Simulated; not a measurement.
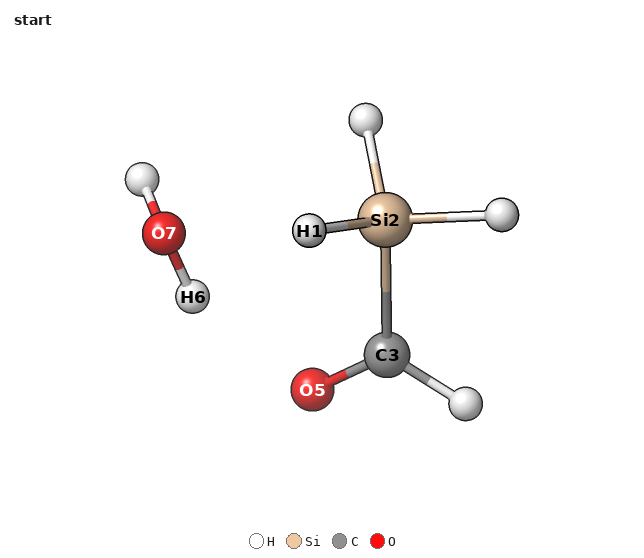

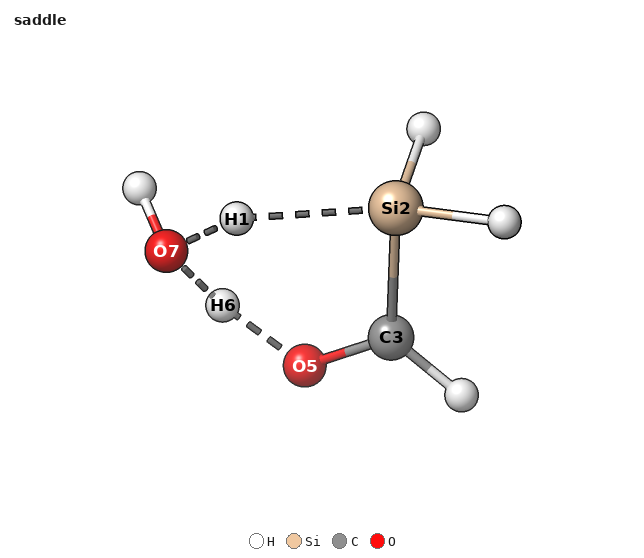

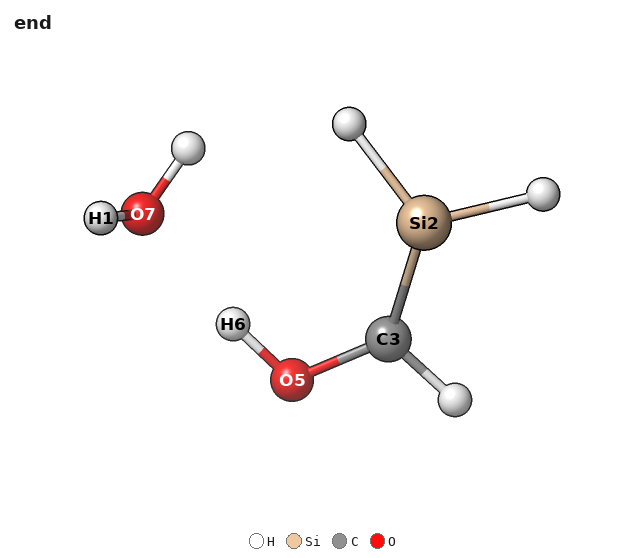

A saddle point and the two end points reached downhill from it. Broken sticks mark bonds that form or break. The species is neutral and a spin singlet. Geometries: PBE0-D4/def2-TZVP; all other levels are single points on them, and energies count from the start as drawn. Program: an electronic-structure code. In CBS estimates cores are frozen, and CCSD(T) − MP2 is taken in the smaller basis.

Q: Which bonds form and which break from start to end?

A: Formed: H1–O7, O5–H6; broken: H1–Si2, H6–O7. At the saddle point H1···O7 is 1.14 Å, O5···H6 is 1.30 Å, H1···Si2 is 1.92 Å, H6···O7 is 1.14 Å.

Give the electronic barrier and the reaction energy from start to end in kcal/mol (no zero-point energy) with CCSD(T)/CBS (MP2 limit from def2-TZVPP and def2-QZVPP plus CCSD(T) − MP2); PBE0-D4/def2-SVP; B3LYP-D4/6-31G; PBE0-D4/def2-TZVPP.

```tsv
level	barrier	reaction energy
CCSD(T)/CBS (MP2 limit from def2-TZVPP and def2-QZVPP plus CCSD(T) − MP2)	45.3	+21.3
PBE0-D4/def2-SVP	33.8	+18.8
B3LYP-D4/6-31G	30.2	+15.5
PBE0-D4/def2-TZVPP	36.8	+18.8
```

Wall time of the runs with 10 atoms in the input, where recorded: B3LYP-D4/6-31G (3 runs), 0.5 to 0.55 s each; PBE0-D4/def2-SVP (3 runs), 0.6 to 0.65 s each; PBE0-D4/def2-TZVPP (3 runs), 1.7 to 1.8 s each. They ran on 4 threads of Arm Neoverse V2. This isn't a like-for-like benchmark. The hosts were shared, and the program was a development build.
